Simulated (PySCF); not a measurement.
# SnH: the SCF solver's settings, part 4 of 4

PySCF 2.14.0; each run moves one setting of the base script, with the edits that it forces. The steps go on from the part before.

## (6) Level shift 1 hartree

Variant 4 changes level shift: none → 1 hartree.

Contents of input.py:

```python
from pyscf import gto, scf, mcscf, mrpt

mol = gto.M(
    atom='Sn 0 0 0; H 0 0 1.503',
    basis='def2-svp',
    ecp={'Sn': 'def2-svp'},
    charge=0,
    spin=1,
    verbose=4,
)
mf = scf.ROHF(mol)
mf.level_shift = 1.0
mf.kernel()
mc = mcscf.CASSCF(mf, 6, 7)
mc.kernel()
mc.analyze()
mrpt.NEVPT(mc).kernel()
mf.dip_moment()
print('orbital energies (hartree):', mf.mo_energy[..., max(0, mol.nelec[1]-3):mol.nelec[0]+3].round(4))
```

Command:

```bash
OMP_NUM_THREADS=1 python input.py
```

Standard output:

```text
[... 24 set-up lines left out, the same as in an earlier log ...]
level_shift factor = 1.0
[... 11 set-up lines left out, the same as in an earlier log ...]
init E= -190.651004773246

WARN: HOMO 0.0224891839734251 >= LUMO 0.0224891839734341

cycle= 1 E= -213.699490523455  delta_E=  -23  |g|= 1.42  |ddm|= 3.83
  HOMO = 0.482004074155501  LUMO = 1.04775878489198  gap/eV = 15.39497
cycle= 2 E= -213.850248246995  delta_E= -0.151  |g|= 0.256  |ddm|= 0.613
  HOMO = 0.425719338330838  LUMO = 1.01932258704242  gap/eV = 16.15277
cycle= 3 E= -213.865695224679  delta_E= -0.0154  |g|= 0.0884  |ddm|= 0.236
  HOMO = 0.408130454766478  LUMO = 1.00763225765324  gap/eV = 16.31327
cycle= 4 E= -213.869023434525  delta_E= -0.00333  |g|= 0.0468  |ddm|= 0.126
  HOMO = 0.401311981919344  LUMO = 1.00240203548732  gap/eV = 16.35649
cycle= 5 E= -213.870279752111  delta_E= -0.00126  |g|= 0.0283  |ddm|= 0.0886
  HOMO = 0.399329771870668  LUMO = 1.00087125718126  gap/eV = 16.36878
cycle= 6 E= -213.870775758218  delta_E= -0.000496  |g|= 0.0179  |ddm|= 0.0595
  HOMO = 0.39914623855449  LUMO = 1.00065893535084  gap/eV = 16.36799
cycle= 7 E= -213.870978017201  delta_E= -0.000202  |g|= 0.011  |ddm|= 0.0402
  HOMO = 0.399218801406135  LUMO = 1.00067004879499  gap/eV = 16.36632
cycle= 8 E= -213.871054818921  delta_E= -7.68e-05  |g|= 0.00676  |ddm|= 0.0255
  HOMO = 0.399257010008743  LUMO = 1.00069250167287  gap/eV = 16.36589
cycle= 9 E= -213.87108422744  delta_E= -2.94e-05  |g|= 0.00415  |ddm|= 0.0161
  HOMO = 0.399288417394085  LUMO = 1.00070926002553  gap/eV = 16.36549
cycle= 10 E= -213.871095418  delta_E= -1.12e-05  |g|= 0.00254  |ddm|= 0.0101
  HOMO = 0.399292106504225  LUMO = 1.00071194844833  gap/eV = 16.36547
cycle= 11 E= -213.87109966992  delta_E= -4.25e-06  |g|= 0.00156  |ddm|= 0.00628
  HOMO = 0.399291726439866  LUMO = 1.00071267695939  gap/eV = 16.36550
cycle= 12 E= -213.87110128753  delta_E= -1.62e-06  |g|= 0.000956  |ddm|= 0.0039
  HOMO = 0.399289496490378  LUMO = 1.00071166742803  gap/eV = 16.36553
cycle= 13 E= -213.87110190383  delta_E= -6.16e-07  |g|= 0.00059  |ddm|= 0.00242
  HOMO = 0.399289313316072  LUMO = 1.00071170739686  gap/eV = 16.36554
cycle= 14 E= -213.871102140164  delta_E= -2.36e-07  |g|= 0.000364  |ddm|= 0.00151
  HOMO = 0.399289289402168  LUMO = 1.0007117970682  gap/eV = 16.36554
cycle= 15 E= -213.87110223108  delta_E= -9.09e-08  |g|= 0.000225  |ddm|= 0.000941
  HOMO = 0.399289575817783  LUMO = 1.00071203771983  gap/eV = 16.36554
cycle= 16 E= -213.871102266108  delta_E= -3.5e-08  |g|= 0.000139  |ddm|= 0.000589
  HOMO = 0.399289654509726  LUMO = 1.00071208787669  gap/eV = 16.36554
cycle= 17 E= -213.871102279661  delta_E= -1.36e-08  |g|= 8.65e-05  |ddm|= 0.000369
  HOMO = 0.399289803258387  LUMO = 1.00071221043166  gap/eV = 16.36554
cycle= 18 E= -213.871102284911  delta_E= -5.25e-09  |g|= 5.37e-05  |ddm|= 0.000231
  HOMO = 0.399289792027578  LUMO = 1.00071220027493  gap/eV = 16.36554
cycle= 19 E= -213.871102286952  delta_E= -2.04e-09  |g|= 3.34e-05  |ddm|= 0.000145
  HOMO = 0.399289821635639  LUMO = 1.00071221534939  gap/eV = 16.36554
cycle= 20 E= -213.871102287749  delta_E= -7.97e-10  |g|= 2.08e-05  |ddm|= 9.12e-05
  HOMO = -0.100708342877824  LUMO = 0.000713852094984979  gap/eV = 2.75984
Extra cycle  E= -213.871102288199  delta_E= -4.5e-10  |g|= 8.14e-06  |ddm|= 0.000104
converged SCF energy = -213.871102288199

******** <class 'pyscf.mcscf.mc1step.CASSCF'> ********
CAS (4e+3e, 6o), ncore = 8, nvir = 17
max_cycle_macro = 50
max_cycle_micro = 4
conv_tol = 1e-07
conv_tol_grad = None
orbital rotation max_stepsize = 0.02
orbital rotation threshold for CI restart = 0.01
augmented hessian ah_max_cycle = 30
augmented hessian ah_conv_tol = 1e-12
augmented hessian ah_linear dependence = 1e-14
augmented hessian ah_level shift = 1e-08
augmented hessian ah_start_tol = 2.5
augmented hessian ah_start_cycle = 3
augmented hessian ah_grad_trust_region = 3
kf_trust_region = 3
kf_interval = 4
ci_response_space = 4
ci_grad_trust_region = 3
with_dep4 0
natorb = False
canonicalization = True
sorting_mo_energy = False
ao2mo_level = 2
internal_rotation = False
******** <class 'pyscf.fci.direct_spin1.FCISolver'> ********
max. cycles = 50
conv_tol = 1e-08
davidson only = False
linear dependence = 1e-12
level shift = 0.001
max iter space = 12
nroots = 1
pspace_size = 400
spin = None
CASCI E = -213.879873855925  S^2 = 0.7500000
Set conv_tol_grad to 0.000316228
macro iter   1 ( 21 JK    4 micro), CASSCF E = -213.895274736003  dE = -1.54008801e-02  S^2 = 0.7500000
               |grad[o]|=0.0162  |grad[c]|=0.0209  |ddm|=0.0529  |maxRot[o]|=0.298
macro iter   2 ( 21 JK    4 micro), CASSCF E = -213.899093909710  dE = -3.81917371e-03  S^2 = 0.7500000
               |grad[o]|=0.0177  |grad[c]|=0.0111  |ddm|=0.0069  |maxRot[o]|=0.242
macro iter   3 ( 18 JK    4 micro), CASSCF E = -213.899230129949  dE = -1.36220239e-04  S^2 = 0.7500000
               |grad[o]|=0.00267  |grad[c]|=0.00128  |ddm|=0.00412  |maxRot[o]|=0.0611
macro iter   4 (  6 JK    2 micro), CASSCF E = -213.899234772918  dE = -4.64296886e-06  S^2 = 0.7500000
               |grad[o]|=0.000801  |grad[c]|=0.00224  |ddm|=0.000463  |maxRot[o]|= 0.05
macro iter   5 (  3 JK    1 micro), CASSCF E = -213.899235607779  dE = -8.34860685e-07  S^2 = 0.7500000
               |grad[o]|=0.000305  |grad[c]|=0.000521  |ddm|=0.000316  |maxRot[o]|=0.0163
macro iter   6 (  3 JK    1 micro), CASSCF E = -213.899235703022  dE = -9.52431947e-08  S^2 = 0.7500000
               |grad[o]|=0.000114  |grad[c]|=0.000173  |ddm|=0.000129  |maxRot[o]|=0.0013
1-step CASSCF converged in   6 macro ( 72 JK  16 micro) steps
CASSCF canonicalization
Density matrix diagonal elements [1.99989449 1.97822607 1.94832779 1.00007976 0.05213187 0.02134002]
CASSCF energy = -213.899235703022
CASCI E = -213.899235703022  E(CI) = -12.7771270717201  S^2 = 0.7500000
Natural occ [1.99989485 1.98267605 1.94403121 1.00007939 0.05213187 0.02118663]
Natural orbital (expansion on meta-Lowdin AOs) in CAS space
               #1        #2        #3        #4        #5
0 Sn 4s          0.00000   0.01223   0.02021   0.00000   0.00000
0 Sn 5s         -0.00000  -0.47718  -0.84522   0.00000  -0.00000
0 Sn 6s         -0.00000   0.10715  -0.02610   0.00000  -0.00000
0 Sn 7s          0.00000   0.00453   0.09423  -0.00000   0.00000
0 Sn 4px        -0.00000  -0.01216  -0.00479  -0.00000   0.00000
0 Sn 4py        -0.02488  -0.00000   0.00000   0.09914  -0.00874
0 Sn 4pz        -0.00176  -0.00000   0.00000   0.00703   0.12333
0 Sn 5px        -0.00000   0.13987  -0.12885   0.00000   0.00000
0 Sn 5py        -0.05197  -0.00000  -0.00000  -0.04073   0.00354
0 Sn 5pz        -0.00368  -0.00000  -0.00000  -0.00289  -0.04996
0 Sn 6px         0.00000   0.07897  -0.08186   0.00000   0.00000
0 Sn 6py         0.00266   0.00000  -0.00000  -0.98704   0.06460
0 Sn 6pz        -0.00019  -0.00000   0.00000   0.06996   0.91138
0 Sn 7px         0.00000   0.18364  -0.27095  -0.00000   0.00000
0 Sn 7py        -0.00143  -0.00000   0.00000   0.00222   0.01788
0 Sn 7pz        -0.00010  -0.00000   0.00000   0.00016  -0.25229
0 Sn 4dxy        0.06615   0.00000   0.00000  -0.00091   0.09417
0 Sn 4dyz       -0.00000  -0.08620   0.01871  -0.00000   0.00000
0 Sn 4dz^2      -0.93328  -0.00000   0.00000   0.01283   0.00667
0 Sn 4dxz       -0.00000   0.03038   0.06670   0.00000  -0.00000
0 Sn 4dx2-y2     0.00000  -0.00438  -0.01084  -0.00000   0.00000
0 Sn 5dxy        0.02383   0.00000   0.00000   0.00144  -0.27117
0 Sn 5dyz       -0.00000  -0.02454   0.02700   0.00000  -0.00000
0 Sn 5dz^2      -0.33623  -0.00000   0.00000  -0.02028  -0.01922
0 Sn 5dxz       -0.00000   0.00680   0.03818   0.00000   0.00000
0 Sn 5dx2-y2    -0.00000   0.00069  -0.00156  -0.00000   0.00000
1 H 1s          -0.00000   0.82764  -0.38385   0.00000  -0.00000
1 H 2s          -0.00000   0.02909  -0.14103  -0.00000   0.00000
1 H 2px          0.08725   0.00000   0.00000   0.09322  -0.00178
1 H 2py          0.00618   0.00000   0.00000   0.00661   0.02509
1 H 2pz          0.00000  -0.07822   0.06749  -0.00000  -0.00000
               #6
0 Sn 4s         -0.01325
0 Sn 5s          0.20297
0 Sn 6s         -0.06811
0 Sn 7s          0.01591
0 Sn 4px        -0.10023
0 Sn 4py        -0.00000
0 Sn 4pz        -0.00000
0 Sn 5px        -0.08266
0 Sn 5py         0.00000
0 Sn 5pz         0.00000
0 Sn 6px        -0.24577
0 Sn 6py         0.00000
0 Sn 6pz         0.00000
0 Sn 7px        -0.67865
0 Sn 7py         0.00000
0 Sn 7pz         0.00000
0 Sn 4dxy        0.00000
0 Sn 4dyz       -0.20031
0 Sn 4dz^2      -0.00000
0 Sn 4dxz       -0.02643
0 Sn 4dx2-y2    -0.00035
0 Sn 5dxy       -0.00000
0 Sn 5dyz        0.05890
0 Sn 5dz^2       0.00000
0 Sn 5dxz        0.07333
0 Sn 5dx2-y2    -0.01110
1 H 1s           0.32163
1 H 2s          -0.50079
1 H 2px         -0.00000
1 H 2py          0.00000
1 H 2pz          0.10886
<mo_coeff-mcscf|mo_coeff-hf>  1      1        0.99999952
<mo_coeff-mcscf|mo_coeff-hf>  2      2        0.99999974
<mo_coeff-mcscf|mo_coeff-hf>  3      4        0.99999800
<mo_coeff-mcscf|mo_coeff-hf>  4      3        0.99807732
<mo_coeff-mcscf|mo_coeff-hf>  5      6        0.99999999
<mo_coeff-mcscf|mo_coeff-hf>  6      7        0.99999740
<mo_coeff-mcscf|mo_coeff-hf>  7      5        0.99503282
<mo_coeff-mcscf|mo_coeff-hf>  8      8        0.99685077
<mo_coeff-mcscf|mo_coeff-hf>  9      9        0.99807724
<mo_coeff-mcscf|mo_coeff-hf>  10     10       0.99701299
<mo_coeff-mcscf|mo_coeff-hf>  11     11       0.99509029
<mo_coeff-mcscf|mo_coeff-hf>  12     12       0.99998135
<mo_coeff-mcscf|mo_coeff-hf>  13     13       0.87432654
<mo_coeff-mcscf|mo_coeff-hf>  14     14       0.68621075
<mo_coeff-mcscf|mo_coeff-hf>  14     23      -0.41279422
<mo_coeff-mcscf|mo_coeff-hf>  14     24       0.55311691
<mo_coeff-mcscf|mo_coeff-hf>  15     15       0.95320182
<mo_coeff-mcscf|mo_coeff-hf>  16     13      -0.45261429
<mo_coeff-mcscf|mo_coeff-hf>  16     17       0.84752430
<mo_coeff-mcscf|mo_coeff-hf>  17     16       0.93478440
<mo_coeff-mcscf|mo_coeff-hf>  18     18       0.99999506
<mo_coeff-mcscf|mo_coeff-hf>  19     19       0.90433643
<mo_coeff-mcscf|mo_coeff-hf>  20     14       0.50423071
<mo_coeff-mcscf|mo_coeff-hf>  20     21       0.44941503
<mo_coeff-mcscf|mo_coeff-hf>  20     23       0.59867237
<mo_coeff-mcscf|mo_coeff-hf>  21     20       0.99997996
<mo_coeff-mcscf|mo_coeff-hf>  22     22       0.99999999
<mo_coeff-mcscf|mo_coeff-hf>  23     21       0.88691641
<mo_coeff-mcscf|mo_coeff-hf>  24     23       0.55474352
<mo_coeff-mcscf|mo_coeff-hf>  24     24       0.78188952
<mo_coeff-mcscf|mo_coeff-hf>  25     25       0.99996590
<mo_coeff-mcscf|mo_coeff-hf>  26     26       0.99999973
<mo_coeff-mcscf|mo_coeff-hf>  27     27       0.99954454
<mo_coeff-mcscf|mo_coeff-hf>  28     28       0.99999890
<mo_coeff-mcscf|mo_coeff-hf>  29     29       1.00000000
<mo_coeff-mcscf|mo_coeff-hf>  30     30       0.99999905
<mo_coeff-mcscf|mo_coeff-hf>  31     31       0.99999998
** Largest CI components **
  [alpha occ-orbitals] [beta occ-orbitals]            CI coefficient
  [0 1 2 3]            [0 1 2]                         0.981157370410
  [0 1 3 4]            [0 1 4]                         0.126549829481
 ** Mulliken pop on meta-lowdin orthogonal AOs  **
 ** Mulliken pop  **
pop of  0 Sn 4s           1.79177
pop of  0 Sn 5s           1.85597
pop of  0 Sn 6s           0.09938
pop of  0 Sn 7s           0.14744
pop of  0 Sn 4px          0.02538
pop of  0 Sn 4py          0.40234
pop of  0 Sn 4pz          0.39236
pop of  0 Sn 5px          1.84774
pop of  0 Sn 5py          1.60888
pop of  0 Sn 5pz          1.60830
pop of  0 Sn 6px          0.15898
pop of  0 Sn 6py          0.97467
pop of  0 Sn 6pz          0.04832
pop of  0 Sn 7px          0.28860
pop of  0 Sn 7py          0.00019
pop of  0 Sn 7pz          0.00353
pop of  0 Sn 4dxy         1.75890
pop of  0 Sn 4dyz         1.77468
pop of  0 Sn 4dz^2        1.75671
pop of  0 Sn 4dxz         1.76010
pop of  0 Sn 4dx2-y2      1.99881
pop of  0 Sn 5dxy         0.23019
pop of  0 Sn 5dyz         0.14454
pop of  0 Sn 5dz^2        0.22843
pop of  0 Sn 5dxz         0.24002
pop of  0 Sn 5dx2-y2      0.00119
pop of  1 H 1s            1.71850
pop of  1 H 2s            0.05091
pop of  1 H 2px           0.02402
pop of  1 H 2py           0.01528
pop of  1 H 2pz           0.04388
 ** Mulliken atomic charges  **
charge of    0Sn =      0.85259
charge of    1H =     -0.85259
Mulliken spin population analysis on meta-Lowdin AOs:
 ** Mulliken pop on meta-lowdin orthogonal AOs  **
 ** Mulliken pop  **
pop of  0 Sn 4s           0.00002
pop of  0 Sn 5s           0.01084
pop of  0 Sn 6s           0.00041
pop of  0 Sn 7s          -0.00004
pop of  0 Sn 4px         -0.00007
pop of  0 Sn 4py          0.00981
pop of  0 Sn 4pz          0.00005
pop of  0 Sn 5px          0.00044
pop of  0 Sn 5py          0.00165
pop of  0 Sn 5pz          0.00001
pop of  0 Sn 6px          0.00077
pop of  0 Sn 6py          0.97222
pop of  0 Sn 6pz          0.00488
pop of  0 Sn 7px          0.00375
pop of  0 Sn 7py          0.00000
pop of  0 Sn 7pz          0.00000
pop of  0 Sn 4dxy         0.00000
pop of  0 Sn 4dyz        -0.00091
pop of  0 Sn 4dz^2        0.00019
pop of  0 Sn 4dxz         0.00009
pop of  0 Sn 4dx2-y2     -0.00000
pop of  0 Sn 5dxy         0.00000
pop of  0 Sn 5dyz         0.00005
pop of  0 Sn 5dz^2        0.00041
pop of  0 Sn 5dxz        -0.00009
pop of  0 Sn 5dx2-y2      0.00000
pop of  1 H 1s           -0.01309
pop of  1 H 2s           -0.00047
pop of  1 H 2px           0.00867
pop of  1 H 2py           0.00004
pop of  1 H 2pz           0.00035
 ** Mulliken atomic charges  **
charge of    0Sn =     20.99550
charge of    1H =      1.00450
spop of 0 Sn 4s         0.00002
spop of 0 Sn 5s         0.01084
spop of 0 Sn 6s         0.00041
spop of 0 Sn 7s        -0.00004
spop of 0 Sn 4px       -0.00007
spop of 0 Sn 4py        0.00981
spop of 0 Sn 4pz        0.00005
spop of 0 Sn 5px        0.00044
spop of 0 Sn 5py        0.00165
spop of 0 Sn 5pz        0.00001
spop of 0 Sn 6px        0.00077
spop of 0 Sn 6py        0.97222
spop of 0 Sn 6pz        0.00488
spop of 0 Sn 7px        0.00375
spop of 0 Sn 7py        0.00000
spop of 0 Sn 7pz        0.00000
spop of 0 Sn 4dxy       0.00000
spop of 0 Sn 4dyz      -0.00091
spop of 0 Sn 4dz^2      0.00019
spop of 0 Sn 4dxz       0.00009
spop of 0 Sn 4dx2-y2   -0.00000
spop of 0 Sn 5dxy       0.00000
spop of 0 Sn 5dyz       0.00005
spop of 0 Sn 5dz^2      0.00041
spop of 0 Sn 5dxz      -0.00009
spop of 0 Sn 5dx2-y2    0.00000
spop of 1 H 1s         -0.01309
spop of 1 H 2s         -0.00047
spop of 1 H 2px         0.00867
spop of 1 H 2py         0.00004
spop of 1 H 2pz         0.00035
Mulliken atomic spins:
spin of  0Sn =      1.00450
spin of  1H =     -0.00450

******** <class 'pyscf.mrpt.nevpt2.NEVPT'> ********
NEVPT2 (4e+3e, 6o), ncore = 8, nvir = 17
root = 0
Natural occ [1.99989485 1.98267605 1.94403121 1.00007939 0.05213187 0.02118663]
Natural orbital (expansion on meta-Lowdin AOs) in CAS space
               #1        #2        #3        #4        #5
0 Sn 4s          0.00000   0.01223   0.02021   0.00000   0.00000
0 Sn 5s         -0.00000  -0.47718  -0.84522   0.00000  -0.00000
0 Sn 6s         -0.00000   0.10715  -0.02610   0.00000  -0.00000
0 Sn 7s          0.00000   0.00453   0.09423  -0.00000   0.00000
0 Sn 4px        -0.00000  -0.01216  -0.00479  -0.00000   0.00000
0 Sn 4py        -0.02488  -0.00000   0.00000   0.09914  -0.00874
0 Sn 4pz        -0.00176  -0.00000   0.00000   0.00703   0.12333
0 Sn 5px        -0.00000   0.13987  -0.12885   0.00000   0.00000
0 Sn 5py        -0.05197  -0.00000  -0.00000  -0.04073   0.00354
0 Sn 5pz        -0.00368  -0.00000  -0.00000  -0.00289  -0.04996
0 Sn 6px         0.00000   0.07897  -0.08186   0.00000   0.00000
0 Sn 6py         0.00266   0.00000  -0.00000  -0.98704   0.06460
0 Sn 6pz        -0.00019  -0.00000   0.00000   0.06996   0.91138
0 Sn 7px         0.00000   0.18364  -0.27095  -0.00000   0.00000
0 Sn 7py        -0.00143  -0.00000   0.00000   0.00222   0.01788
0 Sn 7pz        -0.00010  -0.00000   0.00000   0.00016  -0.25229
0 Sn 4dxy        0.06615   0.00000   0.00000  -0.00091   0.09417
0 Sn 4dyz       -0.00000  -0.08620   0.01871  -0.00000   0.00000
0 Sn 4dz^2      -0.93328  -0.00000   0.00000   0.01283   0.00667
0 Sn 4dxz       -0.00000   0.03038   0.06670   0.00000  -0.00000
0 Sn 4dx2-y2     0.00000  -0.00438  -0.01084  -0.00000   0.00000
0 Sn 5dxy        0.02383   0.00000   0.00000   0.00144  -0.27117
0 Sn 5dyz       -0.00000  -0.02454   0.02700   0.00000  -0.00000
0 Sn 5dz^2      -0.33623  -0.00000   0.00000  -0.02028  -0.01922
0 Sn 5dxz       -0.00000   0.00680   0.03818   0.00000   0.00000
0 Sn 5dx2-y2    -0.00000   0.00069  -0.00156  -0.00000   0.00000
1 H 1s          -0.00000   0.82764  -0.38385   0.00000  -0.00000
1 H 2s          -0.00000   0.02909  -0.14103  -0.00000   0.00000
1 H 2px          0.08725   0.00000   0.00000   0.09322  -0.00178
1 H 2py          0.00618   0.00000   0.00000   0.00661   0.02509
1 H 2pz          0.00000  -0.07822   0.06749  -0.00000  -0.00000
               #6
0 Sn 4s         -0.01325
0 Sn 5s          0.20297
0 Sn 6s         -0.06811
0 Sn 7s          0.01591
0 Sn 4px        -0.10023
0 Sn 4py        -0.00000
0 Sn 4pz        -0.00000
0 Sn 5px        -0.08266
0 Sn 5py         0.00000
0 Sn 5pz         0.00000
0 Sn 6px        -0.24577
0 Sn 6py         0.00000
0 Sn 6pz         0.00000
0 Sn 7px        -0.67865
0 Sn 7py         0.00000
0 Sn 7pz         0.00000
0 Sn 4dxy        0.00000
0 Sn 4dyz       -0.20031
0 Sn 4dz^2      -0.00000
0 Sn 4dxz       -0.02643
0 Sn 4dx2-y2    -0.00035
0 Sn 5dxy       -0.00000
0 Sn 5dyz        0.05890
0 Sn 5dz^2       0.00000
0 Sn 5dxz        0.07333
0 Sn 5dx2-y2    -0.01110
1 H 1s           0.32163
1 H 2s          -0.50079
1 H 2px         -0.00000
1 H 2py          0.00000
1 H 2pz          0.10886
<CAS-nat-orb|mo-hf>  9      9        0.99807706
<CAS-nat-orb|mo-hf>  10     10       0.94021162
<CAS-nat-orb|mo-hf>  11     11       0.93840535
<CAS-nat-orb|mo-hf>  12     12       0.99998116
<CAS-nat-orb|mo-hf>  13     13       0.87432654
<CAS-nat-orb|mo-hf>  14     14       0.68615664
<CAS-nat-orb|mo-hf>  14     23      -0.41279094
<CAS-nat-orb|mo-hf>  14     24       0.55318038
Sr    (-1)',   E = -0.01700879755323
Si    (+1)',   E = -0.00076260959146
Sijrs (0)  ,   E = -0.01611402013912
Sijr  (+1) ,   E = -0.00464988952553
Srsi  (-1) ,   E = -0.01144499634353
Srs   (-2) ,   E = -0.01876064049174
Sij   (+2) ,   E = -0.00048763812969
Sir   (0)' ,   E = -0.00592479900256
Nevpt2 Energy = -0.075153390776856
Dipole moment(X, Y, Z, Debye): -0.00000,  0.00000,  0.68411
orbital energies (hartree): [-1.2953e+00 -6.1490e-01 -3.4580e-01 -1.0070e-01  7.0000e-04  1.6730e-01
  2.6700e-01]
```

It took 1.8 s on 1 thread of Arm Neoverse V2, shared host.

Result: E(SCF) = -213.871102 Eh (no change), 20 cycles, E(CAS) − E(SCF) = -0.02813 Eh, NEVPT2 = -0.07515 Eh, μ = 0.68 D (of the SCF density).

Natural occupations of the active orbitals: 2.00, 1.98, 1.94, 1.00, 0.05, 0.02. All lie within 0.1 of a whole number.

## (7) Side by side

What follows sums up all 4 parts.

```
                  run  E(SCF) (hartree)  from base (eV)  cycles  SCF dipole (D)                                                                 after the SCF
                 base       -213.871102               0       8            0.68  NEVPT2 correlation -2.811 eV (from the SCF energy, the CASSCF gain included)
   initial guess atom       -213.871102          0.0000       7            0.68  NEVPT2 correlation -2.811 eV (from the SCF energy, the CASSCF gain included)
       DIIS space off       -213.871102          0.0000      10            0.68  NEVPT2 correlation -2.811 eV (from the SCF energy, the CASSCF gain included)
         DIIS space 2       -213.871102          0.0000       9            0.68  NEVPT2 correlation -2.811 eV (from the SCF energy, the CASSCF gain included)
level shift 1 hartree       -213.871102          0.0000      20            0.68  NEVPT2 correlation -2.811 eV (from the SCF energy, the CASSCF gain included)
```

Wall time on 1 thread of Arm Neoverse V2, shared host, start-up included: base 1.7 s; initial guess atom 1.7 s; DIIS space off 1.7 s; DIIS space 2 1.7 s; level shift 1 hartree 1.8 s.

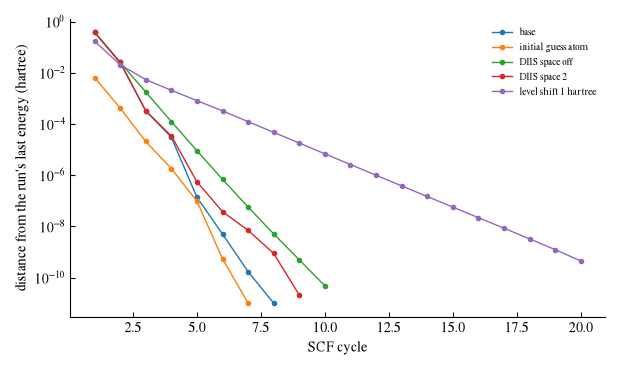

Convergence of the SCF energy, run by run.

What this shows: No change of the SCF energy comes from initial guess atom or DIIS space off or DIIS space 2 or level shift 1 hartree. The base needs 8 cycles and the run with level shift 1 hartree needs 20.
